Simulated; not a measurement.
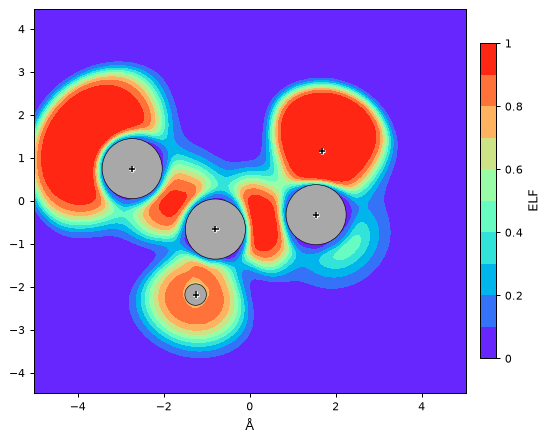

The ELF on a plane through atoms (crosses mark nuclei in the plane; grey discs cover the cores).

All numbers below come from an electronic-structure code, isolated molecule in a Gaussian basis; Kohn-Sham density functional theory, functional PBE0.

Candidates:
A. C3H2FSn (doublet)
B. ClFH3Si3 (charge +1)
C. CH5ClGeSi

Which candidate gave the map?

Answer. Candidate B: ClFH3Si3 on the plane of atoms Si4, Si3 and Si5, which holds F, Si and H. Si–F (1.61 Å): the ELF peaks at about 0.85 in the valence shell of F, 0.6 Å from its nucleus, and is about 0.50 at the midpoint. Si–Si (2.37 Å): the ELF peaks at about 1 between the atoms (a shared electron pair).

Timing: 3 timed runs behind this (inputs of 7 to 9 atoms) took 6.6 to 9.3 s of wall time each, on 2 threads of Intel Xeon 6975P-C (Granite Rapids). The hosts were shared with other jobs. The program was a development build.
